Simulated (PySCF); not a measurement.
Run report: C$_{5}$H$_{14}$AlN, excited-state calculation

- system: C$_{5}$H$_{14}$AlN
- method: TDA PBE0/def2-SVPD, vertical, gas phase, core orbitals frozen in the response (PySCF 2.14.0)

The geometry comes from this level: GFN2-xTB. It belongs to a series of runs on one base structure; here: PBE0/def2-SVPD; 12 states, TDA.

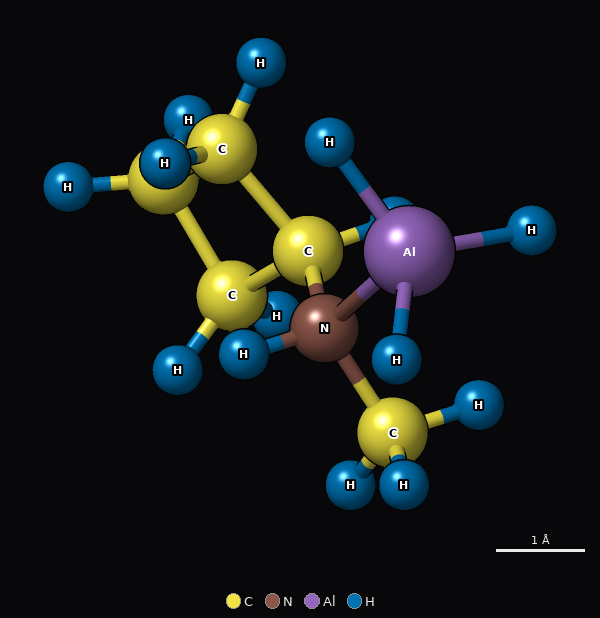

Figure 1. The structure (ball-and-stick view, seen at a tilt). Sticks mark near contacts. Bond lengths as drawn: Al–H 1.57 to 1.58 Å, Al–N 2.05 Å, C–C 1.53 to 1.54 Å, C–H 1.09 Å, C–N 1.46 Å and H–N 1.02 Å.

Input file
```
{"job": {"kind": "uv", "xc": "PBE0", "basis": "def2-SVPD", "nstates": 12, "ntriplets": 2, "tda": true}, "charge": 0, "multiplicity": 1}
C     -1.437015     1.303807     0.900837
N     -0.818609     0.027704     0.555988
Al    -2.296237    -1.107176    -0.300170
C      0.362965     0.191788    -0.277640
C      1.198733    -1.074510    -0.507420
C      2.469874    -0.277512    -0.172179
C      1.595475     0.875127     0.346941
H     -1.747628     1.799010    -0.018778
H     -0.759540     1.959621     1.452974
H     -2.329439     1.110412     1.495896
H     -0.533911    -0.434899     1.420591
H     -1.533267    -2.436666    -0.621216
H     -3.246841    -1.106780     0.958041
H     -2.655048    -0.152925    -1.498534
H      0.040935     0.658090    -1.211214
H      0.972344    -1.851413     0.220751
H      1.141301    -1.502595    -1.503846
H      3.041135    -0.006163    -1.056347
H      3.139699    -0.729747     0.555316
H      1.547905     0.902363     1.435189
H      1.838248     1.869409    -0.020948
```

The first line tells a small driver script what to run in PySCF; the rest is the geometry in Å.

Run on 1 CPU thread, shared host.

Run as:
```bash
OMP_NUM_THREADS=1 python <driver script> task.json out
```

The program's output
```
coarse grid: 16800 points
cycle   1  E = -495.3399326412  dE =  5.259e-01  |g| = 3.466e-01  |ddm| = 7.355e+00
cycle   2  E = -495.3505112143  dE = -1.058e-02  |g| = 3.210e-01  |ddm| = 1.587e+00
cycle   3  E = -495.3767016729  dE = -2.619e-02  |g| = 5.702e-02  |ddm| = 6.366e-01
cycle   4  E = -495.3774530374  dE = -7.514e-04  |g| = 1.817e-02  |ddm| = 1.852e-01
cycle   5  E = -495.3775227916  dE = -6.975e-05  |g| = 6.026e-03  |ddm| = 4.643e-02
cycle   6  E = -495.3775306900  dE = -7.898e-06  |g| = 1.510e-03  |ddm| = 1.332e-02
final grid: 154136 points
cycle   7  E = -495.4459993438  dE = -7.001e-05  |g| = 9.590e-03  |ddm| = 2.277e-01
cycle   8  E = -495.4459881267  dE =  1.122e-05  |g| = 1.173e-02  |ddm| = 4.329e-02
cycle   9  E = -495.4460231385  dE = -3.501e-05  |g| = 8.111e-04  |ddm| = 2.143e-02
cycle  10  E = -495.4460232710  dE = -1.325e-07  |g| = 2.909e-04  |ddm| = 1.986e-03
cycle  11  E = -495.4460232890  dE = -1.802e-08  |g| = 6.548e-05  |ddm| = 7.569e-04
cycle  12  E = -495.4460232899  dE = -8.455e-10  |g| = 2.600e-05  |ddm| = 2.540e-04
```

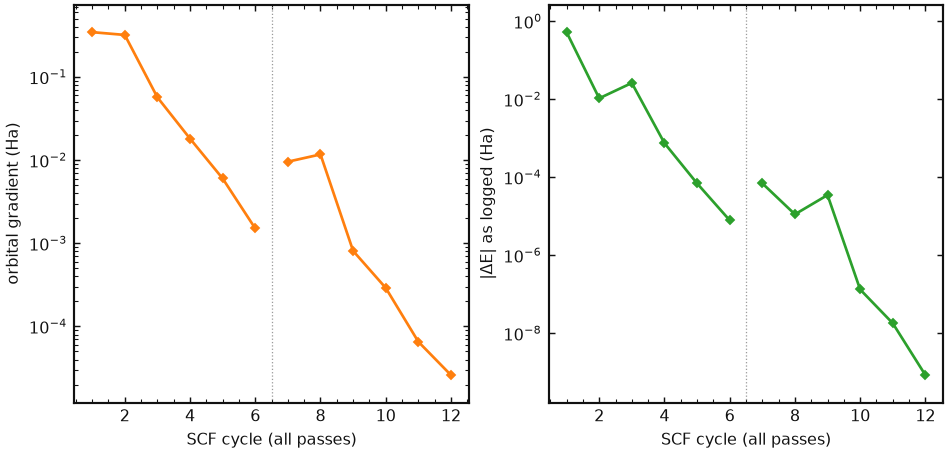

Figure 2. Convergence of the self-consistent field: orbital gradient and size of the energy change against the SCF cycle. The dotted line marks the change from a coarse to the final integration grid. The first 6 cycles use a coarse grid, the final grid takes over at cycle 7, and the field converges after 12 cycles in all.

```
converged SCF energy = -495.4460232899

Static polarisability (au): isotropic 96.896, principal 84.601 97.279 108.809

Singlet excitations
state   eV       nm        f      main configurations
  1   6.4057    193.6   0.01284   H->L 0.81, H->L+1 0.10
  2   6.5279    189.9   0.02490   H-1->L 0.82, H-1->L+1 0.12
  3   6.9483    178.4   0.00781   H->L+1 0.61, H->L 0.11, H->L+3 0.09
  4   7.0532    175.8   0.00298   H-1->L+1 0.54, H-1->L 0.11, H-1->L+3 0.08
  5   7.2070    172.0   0.01297   H->L+2 0.77
  6   7.2930    170.0   0.02761   H-1->L+2 0.83
  7   7.4003    167.5   0.00694   H->L+3 0.54, H-2->L 0.13, H->L+1 0.12
  8   7.4224    167.0   0.03342   H-2->L 0.71, H->L+4 0.12
  9   7.4580    166.2   0.03629   H-1->L+3 0.42, H->L+3 0.24, H->L+4 0.13
 10   7.4816    165.7   0.01790   H->L+4 0.57, H-1->L+3 0.19, H->L+2 0.09
 11   7.5435    164.4   0.06269   H-1->L+4 0.72, H-1->L+1 0.09
 12   7.8532    157.9   0.01307   H-1->L+5 0.48, H->L+6 0.12, H->L+5 0.10

Triplet excitations (Tamm-Dancoff, eV): 6.0882 6.1477
```

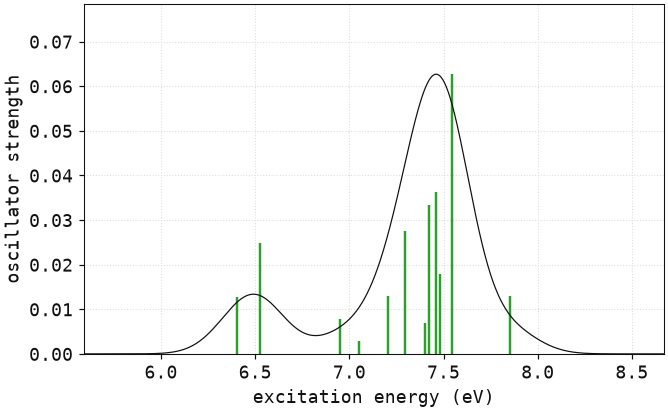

Figure 3. Computed excitations as sticks (degenerate states added up, dark ones marked on the axis), with a Gaussian envelope of 0.35 eV full width at half maximum, scaled to the tallest. Of the 12 states the lowest lies at 6.41 eV (f = 0.013); the strongest line is at 7.54 eV, or 164 nm (f = 0.063).

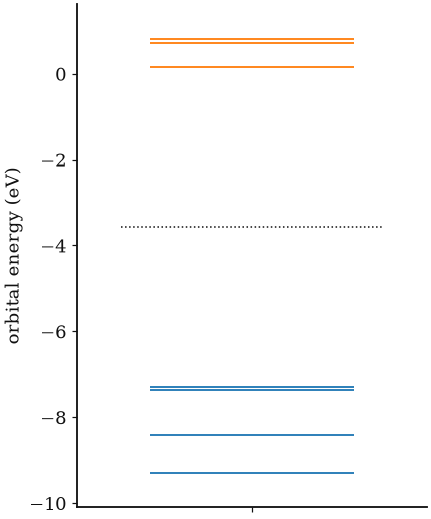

Figure 4. Orbital energies near the frontier; the dotted line parts filled from empty levels, and levels within 0.02 eV of each other stand side by side. Highest filled −7.29 eV, lowest empty 0.15 eV, 7.44 eV apart.

Key numbers

| quantity | value |
| --- | --- |
| outcome | converged |
| total energy | −495.446023 hartree |
| HOMO | −7.29 eV |
| LUMO | 0.15 eV |
| dipole moment | 5.25 D |
| mean polarisability | 96.90 a.u. |
| lowest singlet excitation | 6.41 eV |
| wall time | 54 s |
| peak memory | 0.99 GiB |

Settings chosen away from the usual ones: PBE0/def2-SVPD; 12 states, TDA.

Hardware used: one thread of Arm Neoverse V1. The machine was shared with other jobs.
